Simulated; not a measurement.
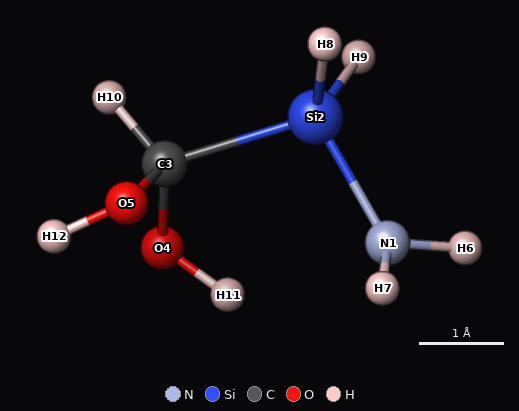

**Figure 1.** The structure as given in the input (ball-and-stick view, seen on its broad side; atoms are numbered from 1 in the order of the input). Bond lengths as drawn: C–H 1.10 Å, C–O 1.40 to 1.41 Å, C–Si 1.90 Å, H–N 1.01 Å, H–O 0.96 to 0.97 Å, H–Si 1.49 Å and N–Si 1.73 Å.

# CH$_{7}$NO$_{2}$Si: one change and its effect

System: CH$_{7}$NO$_{2}$Si, SMILES N[SiH2]C(O)O.
Method of run 1: RKS PBE0-D4/def2-TZVPP.

The geometry comes from this level: PBE0-D4/def2-TZVP. Text and figures count atoms from 1; the logs count them from 0 in places.

### Input, run 1
```yaml
crystal:
  periodic: [false, false, false]
  atoms:
    - {symbol: N, position_ang: [-1.392725, -0.672937, -0.709366]}
    - {symbol: Si, position_ang: [-0.585995, -0.446749, 0.804343]}
    - {symbol: C, position_ang: [1.042954, 0.398268, 0.297352]}
    - {symbol: O, position_ang: [1.580140, -0.272183, -0.811691]}
    - {symbol: O, position_ang: [0.704515, 1.735863, -0.008582]}
    - {symbol: H, position_ang: [-1.942174, -1.504386, -0.855079]}
    - {symbol: H, position_ang: [-1.830876, 0.122683, -1.148295]}
    - {symbol: H, position_ang: [-1.322429, 0.374822, 1.803247]}
    - {symbol: H, position_ang: [-0.323010, -1.800187, 1.356882]}
    - {symbol: H, position_ang: [1.825056, 0.364308, 1.065515]}
    - {symbol: H, position_ang: [0.834136, -0.512713, -1.380905]}
    - {symbol: H, position_ang: [1.487308, 2.158212, -0.379419]}
basis:
  gaussian: {orbitals: def2-TZVPP}
hamiltonian: {xc: pbe0, dispersion: d4}
output: {orbitals: {seedname: orbitals}}
```

Command:
```bash
dft run in.yaml --threads 4 --pin off --events-out ev --progress --plain --max-ram 10444MiB
```

Hardware: 4 threads of Arm Neoverse V2, 23 GiB of memory available, shared host.

### Output (run 1)
```
Functional definition: PBE0
  parameter a = 0.25
  parameter kappa = 0.804
  parameter beta = 0.06672455060314922
  exchange = (1 - a)*pbe_x(kappa = kappa, mu = beta*pi^2/3) + a*exact_x
  correlation = pbe_c(beta = beta)
1341 factors; their error is unknown
mean field evaluation 1: about -14595.4591 eV, gradient 7.7e1 eV
mean field evaluation 2: about -14583.8061 eV, gradient 1.1e2 eV
mean field evaluation 4: about -14605.7704 eV, gradient 3.1e0 eV
mean field evaluation 8: about -14605.7899 eV, gradient 2.3e-2 eV
mean field evaluation 16: about -14605.8155 eV, gradient 1.0e-4 eV
mean field -14605.81552525 eV, -536.7538203755 hartree, gradient 2.5e-5 eV, S^2 0.000000; 0 other end points of the search recorded, 0 dependent functions left out
reference -14605.81555730 eV, -536.7538215533 hartree; 25, 25 occupied and 239, 239 virtual orbitals, 1341 factors
Total energy: -14606.01436236 eV, -536.7611275045 hartree
```

For run 2 the input was changed thus:
```diff
-  gaussian: {orbitals: def2-TZVPP}
+  gaussian: {orbitals: "def2-QZVPP.json"}
```

What does this change do to the results?

The total energy of run 2 is 15.4 kcal/mol lower, which measures the change of settings and not a stability. The HOMO goes from −7.48 to −7.53 eV. The LUMO goes from 0.24 to 0.00 eV. The basis functions go from 264 to 508. On the same kind of shared host run 2 took about 3 times as long.

### Output (run 2)
```
Functional definition: PBE0
  parameter a = 0.25
  parameter kappa = 0.804
  parameter beta = 0.06672455060314922
  exchange = (1 - a)*pbe_x(kappa = kappa, mu = beta*pi^2/3) + a*exact_x
  correlation = pbe_c(beta = beta)
1529 factors; their error is unknown
mean field evaluation 1: about -14595.3694 eV, gradient 8.0e1 eV
mean field evaluation 2: about -14581.5168 eV, gradient 1.1e2 eV
mean field evaluation 4: about -14606.4554 eV, gradient 3.2e0 eV
mean field evaluation 8: about -14606.4765 eV, gradient 6.5e-2 eV
mean field evaluation 16: about -14606.4815 eV, gradient 7.7e-5 eV
mean field -14606.48147960 eV, -536.7782937464 hartree, gradient 7.7e-5 eV, S^2 0.000000; 0 other end points of the search recorded, 0 dependent functions left out
reference -14606.48151813 eV, -536.7782951625 hartree; 25, 25 occupied and 483, 483 virtual orbitals, 1529 factors
Total energy: -14606.68032319 eV, -536.7856011138 hartree
```

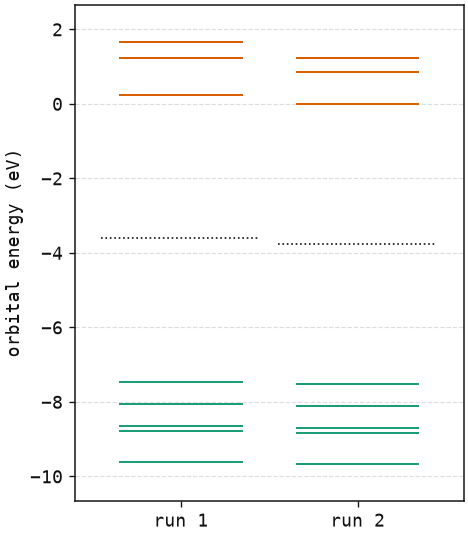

**Figure 2.** The five highest filled and three lowest empty orbital energies of the two runs; the dotted lines part filled from empty levels. The HOMO–LUMO gap is 7.72 eV in run 1 and 7.53 eV in run 2.

### The two runs side by side

| quantity | run 1 | run 2 |
| --- | --- | --- |
| outcome | converged | converged |
| total energy (hartree) | −536.761128 | −536.785601 |
| HOMO (eV) | −7.48 | −7.53 |
| LUMO (eV) | 0.24 | 0.00 |
| basis functions | 264 | 508 |
| wall time (shared host) | 2.7 s | 8 s |
